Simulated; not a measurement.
## Geometry relaxation of GeH₃F

System: GeH₃F.
Method: RKS r2SCAN-D4/def2-SVP.

The input holds or restrains some coordinates. It belongs to a series of runs on one base structure; here: pulled along the bonds that form and break, towards end A. Figures and captions count atoms from 1; the log counts them from 0 in places.

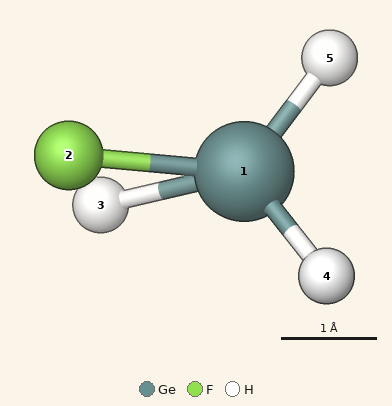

**Figure 1.** The starting structure (ball-and-stick view, seen at a tilt; atoms are numbered from 1 in the order of the input). Sticks mark near contacts. Bond lengths as drawn: F–Ge 1.88 Å and Ge–H 1.55 to 1.75 Å.

Input file:
```yaml
crystal:
  periodic: [false, false, false]
  atoms:
    - { symbol: Ge, position_ang: [0.0, 0.0, 0.0] }
    - { symbol: F, position_ang: [1.0779, 0.0, 1.5402] }
    - { symbol: H, position_ang: [1.6981, 0.0, 0.4233] }
    - { symbol: H, position_ang: [-0.73, 1.2648, -0.5162] }
    - { symbol: H, position_ang: [-0.73, -1.2648, -0.5162] }
basis:
  gaussian: { orbitals: def2-SVP }
hamiltonian:
  xc: r2scan
  dispersion: d4
relax:
  f_tol: 0.15
  max_steps: 25
  restrain:
    - { distance: [1, 2], at: 2.12, k: 30.0 }
    - { distance: [0, 1], at: 1.68, k: 30.0 }
    - { distance: [0, 2], at: 1.55, k: 30.0 }
```

Launch command:
```bash
dft run input.yaml --threads 1 --pin off --max-ram 2048MiB --backend cpu --events-out ev --progress --plain --runs-dir out
```

Log:
```
The last accepted step is kept in [file] (removed where the run ends without a failure and the disk answers)
Engine: dft, x86_64-unknown-linux-gnu
Functional definition: r2SCAN
  parameter k0 = 0.174
  parameter k1 = 0.065
  parameter a1 = 4.9479
  exchange = r2scan_x(k0 = k0, k1 = k1, a1 = a1)
  correlation = r2scan_c
673 factors; their error is unknown
mean field evaluation 1: about -59268.4335 eV, gradient 3.3e1 eV
mean field evaluation 2: about -59252.8063 eV, gradient 9.8e1 eV
mean field evaluation 4: about -59270.0989 eV, gradient 5.7e0 eV
mean field evaluation 8: about -59270.1773 eV, gradient 5.3e-2 eV
mean field evaluation 16: about -59270.1320 eV, gradient 3.9e-5 eV
mean field -59270.13202103 eV, -2178.1371770344 hartree, gradient 3.9e-5 eV, S^2 0.000000; 0 other end points of the search recorded, 0 dependent functions left out
the calculation of the forces begins
reference -59270.13202892 eV, -2178.1371773243 hartree; 22, 22 occupied and 39, 39 virtual orbitals, 673 factors
relax step   1: F+E_penalty+E_count = -59270.14268385 eV  Δ(F+E_penalty+E_count) = +0.000e0 eV  max|allowed force component| = 3.793e0 eV/Å  E_restraint = 11.84591625 eV  max|allowed force component, restraints' pulls added| = 2.615e1 eV/Å  Δτ_max = 0.0000 Å  (27 SCF iters, accepted)
  distance F 1 - H 2 = 1.2775 Å
  distance Ge 0 - F 1 = 1.8799 Å
  distance Ge 0 - H 2 = 1.7501 Å
these checks for a lower state are left out or cut short: starts, cluster_reference, orbital_swaps, neighbouring_geometries, increment
673 factors; their error is unknown
mean field -59271.66461634 eV, -2178.1934988734 hartree, gradient 8.7e-5 eV, S^2 0.000000; 0 other end points of the search recorded, 0 dependent functions left out
the calculation of the forces begins
reference -59271.66462432 eV, -2178.1934991667 hartree; 22, 22 occupied and 39, 39 virtual orbitals, 673 factors
relax step   2: F+E_penalty+E_count = -59271.67521723 eV  Δ(F+E_penalty+E_count) = -1.533e0 eV  max|allowed force component| = 2.726e0 eV/Å  E_restraint = 4.11702121 eV  max|allowed force component, restraints' pulls added| = 1.579e1 eV/Å  Δτ_max = 0.1952 Å  (30 SCF iters, accepted)
  distance F 1 - H 2 = 1.6357 Å
  distance Ge 0 - F 1 = 1.8653 Å
  distance Ge 0 - H 2 = 1.6244 Å
these checks for a lower state are left out or cut short: starts, cluster_reference, orbital_swaps, neighbouring_geometries, increment
673 factors; their error is unknown
mean field evaluation 32: about -59272.6725 eV, gradient 6.1e-6 eV
mean field -59272.67252004 eV, -2178.2305386512 hartree, gradient 6.1e-6 eV, S^2 0.000000; 0 other end points of the search recorded, 0 dependent functions left out
the calculation of the forces begins
reference -59272.67252799 eV, -2178.2305389431 hartree; 22, 22 occupied and 39, 39 virtual orbitals, 673 factors
relax step   3: F+E_penalty+E_count = -59272.68326786 eV  Δ(F+E_penalty+E_count) = -1.008e0 eV  max|allowed force component| = 1.973e0 eV/Å  E_restraint = 0.58438463 eV  max|allowed force component, restraints' pulls added| = 5.755e0 eV/Å  Δτ_max = 0.1949 Å  (33 SCF iters, accepted)
  distance F 1 - H 2 = 1.9731 Å
  distance Ge 0 - F 1 = 1.8082 Å
  distance Ge 0 - H 2 = 1.5809 Å
these checks for a lower state are left out or cut short: starts, cluster_reference, orbital_swaps, neighbouring_geometries, increment
673 factors; their error is unknown
mean field -59273.40888157 eV, -2178.2575994380 hartree, gradient 7.7e-5 eV, S^2 0.000000; 0 other end points of the search recorded, 0 dependent functions left out
the calculation of the forces begins
reference -59273.40888948 eV, -2178.2575997289 hartree; 22, 22 occupied and 39, 39 virtual orbitals, 673 factors
relax step   4: F+E_penalty+E_count = -59273.41965080 eV  Δ(F+E_penalty+E_count) = -7.364e-1 eV  max|allowed force component| = 1.358e0 eV/Å  E_restraint = 0.06821188 eV  max|allowed force component, restraints' pulls added| = 1.246e0 eV/Å  Δτ_max = 0.1947 Å  (31 SCF iters, accepted)
  distance F 1 - H 2 = 2.1667 Å
  distance Ge 0 - F 1 = 1.7284 Å
  distance Ge 0 - H 2 = 1.5450 Å
these checks for a lower state are left out or cut short: starts, cluster_reference, orbital_swaps, neighbouring_geometries, increment
673 factors; their error is unknown
mean field -59273.45644920 eV, -2178.2593475162 hartree, gradient 7.5e-5 eV, S^2 0.000000; 0 other end points of the search recorded, 0 dependent functions left out
the calculation of the forces begins
reference -59273.45645711 eV, -2178.2593478071 hartree; 22, 22 occupied and 39, 39 virtual orbitals, 673 factors
relax step   5: F+E_penalty+E_count = -59273.46722565 eV  Δ(F+E_penalty+E_count) = -4.757e-2 eV  max|allowed force component| = 2.149e0 eV/Å  E_restraint = 0.06356241 eV  max|allowed force component, restraints' pulls added| = 1.356e-1 eV/Å  Δτ_max = 0.0539 Å  (25 SCF iters, accepted)
  distance F 1 - H 2 = 2.1760 Å
  distance Ge 0 - F 1 = 1.7029 Å
  distance Ge 0 - H 2 = 1.5259 Å
```

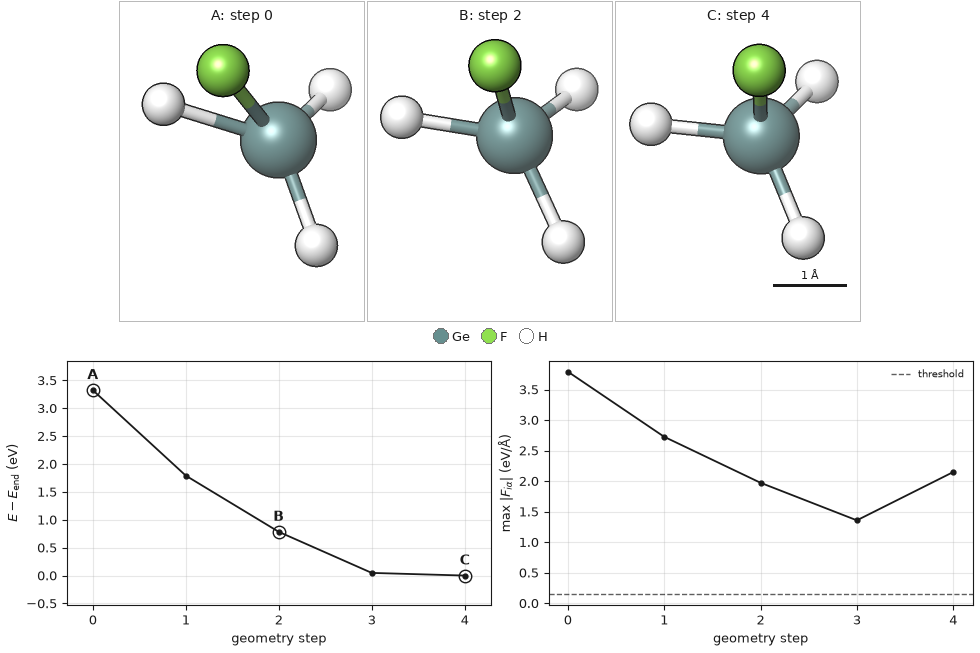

**Figure 2.** Frames of the restrained relaxation (ball-and-stick view, seen at a tilt) above the curves, on which the letters mark them (the first geometry is step 0 here and step 1 in the log).

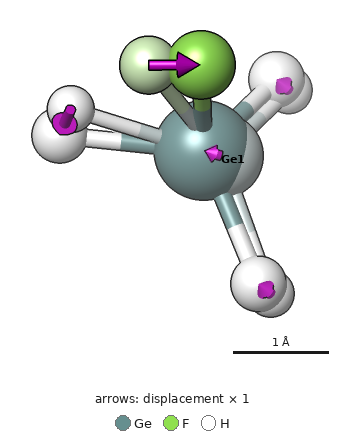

**Figure 3.** Start (faint) and end (solid) with the displacements as pink arrows, at true length (ball-and-stick view, seen at a tilt). The two geometries are laid on each other by the best rigid fit. Over 4 geometry steps the energy falls by 3.325 eV. Largest force component: 3.8 eV/Å at the start, 2.1 eV/Å at the end. The largest move after the best rigid fit is that of F2, 0.56 Å. By element the largest moves are F 0.56 Å, H 0.55 Å, Ge 0.20 Å. Among the contacts that change: Ge1–H3 1.750 → 1.526 Å, Ge1–F2 1.880 → 1.703 Å, Ge1–H4 1.549 → 1.537 Å. Among the angles that change: F2–Ge1–H3 41.0° → 84.6°, F2–Ge1–H4 122.9° → 111.1°, H3–Ge1–H4 122.5° → 117.7°. (Atoms are counted from 1 in the order of the input.)

```
673 factors; their error is unknown
mean field -59273.45644920 eV, -2178.2593475162 hartree, gradient 7.5e-5 eV, S^2 0.000000; 1 other end points of the search recorded, 0 dependent functions left out
the calculation of the forces begins
reference -59273.45645711 eV, -2178.2593478071 hartree; 22, 22 occupied and 39, 39 virtual orbitals, 673 factors
Total energy: -59273.46723357 eV, -2178.2597438345 hartree
Atom 0 at     0.194468    -0.000000     0.049186 Å, force     0.589908     0.000000    -0.890918 eV/Å
Atom 1 at     0.555466     0.000000     1.713333 Å, force    -0.765507     0.000000     2.148703 eV/Å
Atom 2 at     1.709699    -0.000000    -0.131321 Å, force     0.083189    -0.000000    -1.343546 eV/Å
Atom 3 at    -0.571817     1.270641    -0.350049 Å, force     0.046205    -0.042181     0.042881 eV/Å
Atom 4 at    -0.571817    -1.270641    -0.350049 Å, force     0.046205     0.042181     0.042881 eV/Å
Dipole moment:    -0.154016    -0.000000    -0.421119 e Å
```

Trajectory as extended XYZ (Å, eV, eV/Å), 5 frames, from step=1 to step=5:
```
5
Properties=species:S:1:pos:R:3:forces:R:3 step=1 energy=-59270.14268
Ge    0.0000    0.0000    0.0000    2.9321   0.0000  -3.2143
F     1.0779    0.0000    1.5402   -1.2640   0.0000   3.7928
H     1.6981    0.0000    0.4233   -0.7693   0.0000  -2.6025
H    -0.7300    1.2648   -0.5162   -0.4494   0.0478   1.0120
H    -0.7300   -1.2648   -0.5162   -0.4494  -0.0478   1.0120
5
Properties=species:S:1:pos:R:3:forces:R:3 step=2 energy=-59271.67522
Ge    0.1181    0.0000   -0.0058    2.1465   0.0000  -0.1889
F     0.9337    0.0000    1.6718   -2.2909   0.0000   1.4706
H     1.7238    0.0000    0.2396   -0.6736   0.0000  -2.7260
H    -0.7298    1.2543   -0.4872    0.4090  -0.3940   0.7221
H    -0.7298   -1.2543   -0.4872    0.4090   0.3940   0.7221
5
Properties=species:S:1:pos:R:3:forces:R:3 step=3 energy=-59272.68327
Ge    0.1798    0.0000    0.0624    1.0593   0.0000   0.0635
F     0.7883    0.0000    1.7651   -1.9729   0.0000   0.3410
H     1.7606    0.0000    0.0482   -0.6630   0.0000  -1.9291
H    -0.7063    1.2386   -0.4723    0.7883  -0.5457   0.7623
H    -0.7063   -1.2386   -0.4723    0.7883   0.5457   0.7623
5
Properties=species:S:1:pos:R:3:forces:R:3 step=4 energy=-59273.41965
Ge    0.2024    0.0000    0.0534    0.7533   0.0000  -0.3863
F     0.5958    0.0000    1.7365   -1.0026   0.0000   1.3578
H     1.7394    0.0000   -0.1038   -0.2600   0.0000  -1.3574
H    -0.6108    1.2455   -0.3775    0.2547  -0.0760   0.1930
H    -0.6108   -1.2455   -0.3775    0.2547   0.0760   0.1930
5
Properties=species:S:1:pos:R:3:forces:R:3 step=5 energy=-59273.46723
Ge    0.1945    0.0000    0.0492    0.5899   0.0000  -0.8909
F     0.5555    0.0000    1.7133   -0.7655   0.0000   2.1487
H     1.7097    0.0000   -0.1313    0.0832   0.0000  -1.3435
H    -0.5718    1.2706   -0.3500    0.0462  -0.0422   0.0429
H    -0.5718   -1.2706   -0.3500    0.0462   0.0422   0.0429
```

Results in brief:

- outcome: converged under the restraints of the input
- total energy: −59273.4672 eV
- mean-field energy: −59273.4565 eV
- largest force (length of the vector) at the end, held atoms and coordinates included: 2.281 eV/Å
- hardware: 1 thread of Intel Xeon (Granite Rapids), 32 GiB of memory available, shared host
- wall time: 6.1 s
- peak memory: 0.12 GiB
